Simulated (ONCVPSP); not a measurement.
```json
{"Element": "Lu (Z = 71)", "Generator": "ONCVPSP 4.0.1", "Type": "optimised norm-conserving Vanderbilt (ONCV)", "Functional": "PBEsol", "Relativity": "scalar-relativistic", "Frozen core": "[Kr] 4d10", "Valence charge": "25", "Reference configuration": "4f14 5s2 5p6 5d1 6s2", "Partial waves": "5s+6s: rc 2.10 bohr, ncon 4, nbas 7, qcut 7.1 1/bohr, 2 projectors; 5p: rc 2.15 bohr, ncon 4, nbas 7, qcut 6.3 1/bohr, 2 projectors, debl 3.7 Ha; 5d: rc 3.15 bohr, ncon 4, nbas 9, qcut 5.2 1/bohr, 2 projectors, debl 2.8 Ha; 4f: rc 1.15 bohr, ncon 4, nbas 9, qcut 17.3 1/bohr, local", "Local potential": "the f channel", "Core correction": "polynomial model core, fcfact 0.3"}
```

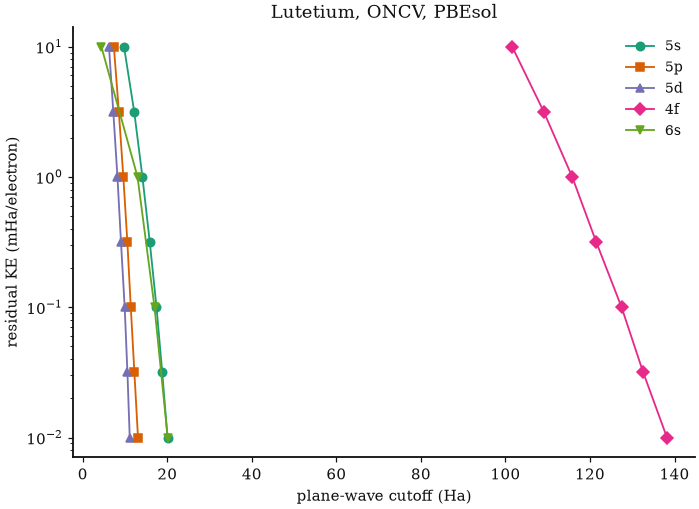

Residual kinetic energy of the pseudo-waves (the first of each channel, and further valence shells) beyond the plane-wave cutoff, as the generator prints it.

Which wave is the hardest at 1 mHa per electron, and which settings govern it?

Answer. 4f, with rc = 1.15 bohr and qcut = 17.3 1/bohr. The optimisation minimises, but can't always remove, the kinetic energy above qcut²/2 = 149.6 Ha, and a larger rc would as a rule soften the wave at some cost in transferability.

Read the cutoffs for an error of 1 mHa per electron.

Answer. 4f: 116 Ha; 5s: 14 Ha; 6s: 13 Ha; 5p: 9.6 Ha; 5d: 8.2 Ha.

Which cutoffs does the potential need for its occupied states?

Answer. 116 Ha for 1 mHa and 127 Ha for 0.1 mHa per electron. The first is set by 4f.

The potential isn't sound: its ghost test gives GHOST(-) flagged for s at -551.6 eV, p at -149.1 eV; GHOST(+) flagged for d at 10.8 eV.

The ONCVPSP run behind this took 6.5 s (wall time) on one thread (processor not recorded).
